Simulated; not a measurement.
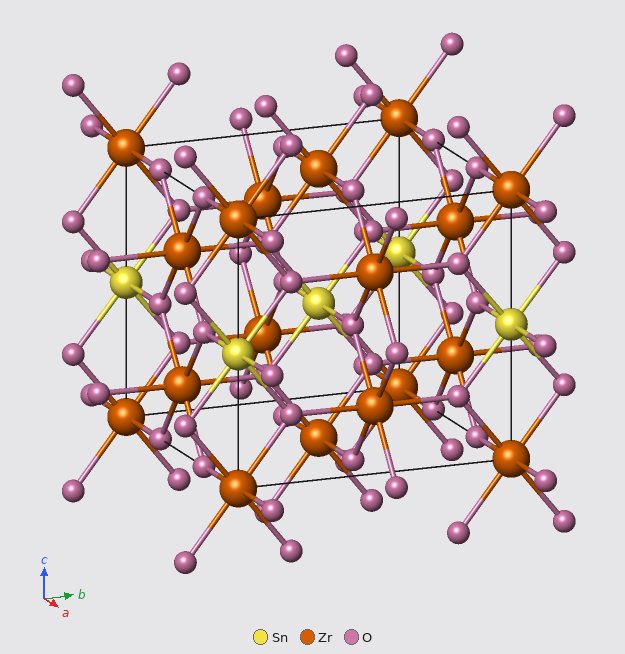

Shown here is a ball-and-stick view of the crystal, taken slightly off an axis. The conventional unit cell is outlined; an atom on or near a face, edge or corner is repeated at each equivalent position. A few atoms beyond the faces are included.

Zr3SnO8, space group Cmmm (No. 65), a = 6.831 Å, b = 6.872 Å, c = 6.489 Å, α = 90.00°, β = 90.00°, γ = 90.00°. The structure comes from a structure type filled with these elements by a generator (whether the compound takes this form wasn't checked). Earlier steps of the study may have refined or changed the cell and positions. It was the input of a calculation with the program.

This one geometry was computed with an electronic-structure code (DFT, plane waves, PAW) at five levels of theory: HSE06, r2SCAN, PBE0, PBE and PBE with spin-orbit coupling. It was relaxed beforehand with r2SCAN.

> Which level gives the highest pressure at this volume, and what does that say about its equilibrium volume?

Highest: PBE (4.2 GPa) and PBE with spin-orbit coupling (4.2 GPa), which points to the largest equilibrium volume. Lowest, with the smallest volume: HSE06 (-1.9 GPa) and PBE0 (-1.9 GPa). Levels within 0.5 GPa of each other can't be told apart.

> How does the band gap change with the level of theory?

PBE: a gap of 2.76 eV, direct; PBE with spin-orbit coupling: a gap of 2.77 eV, direct; r2SCAN: a gap of 3.33 eV, direct; HSE06: a gap of 4.39 eV, direct; PBE0: a gap of 5.14 eV, direct.

> Collect the results in a table.

| level | cutoff (eV) | k-mesh of the run's cell | gap (eV) | pressure (GPa) |
| --- | --- | --- | --- | --- |
| HSE06 | 420 | 4×4×2 | 4.39 | -1.9 |
| r2SCAN | 500 | 6×6×4 | 3.33 | 0.0 |
| PBE0 | 420 | 4×4×2 | 5.14 | -1.9 |
| PBE | 420 | 6×6×4 | 2.76 | 4.2 |
| PBE with spin-orbit coupling | 420 | 6×6×4 | 2.77 | 4.2 |

Gaps are taken on the k-mesh, the band path or extra points of each run.

Timing: 5 timed runs behind this (inputs of 12 atoms) needed 6.3 to 61 s of wall time each (median 11 s), on one NVIDIA H100 GPU, with 2 threads of AMD EPYC 7R13 (Zen 3). Of these: r2SCAN single point, 6.3 s; PBE band structure, 8.6 s; HSE06 single point, 56 s; PBE0 single point, 61 s. Each time covers all that its run computed. The hosts were shared, and the program was a development build.
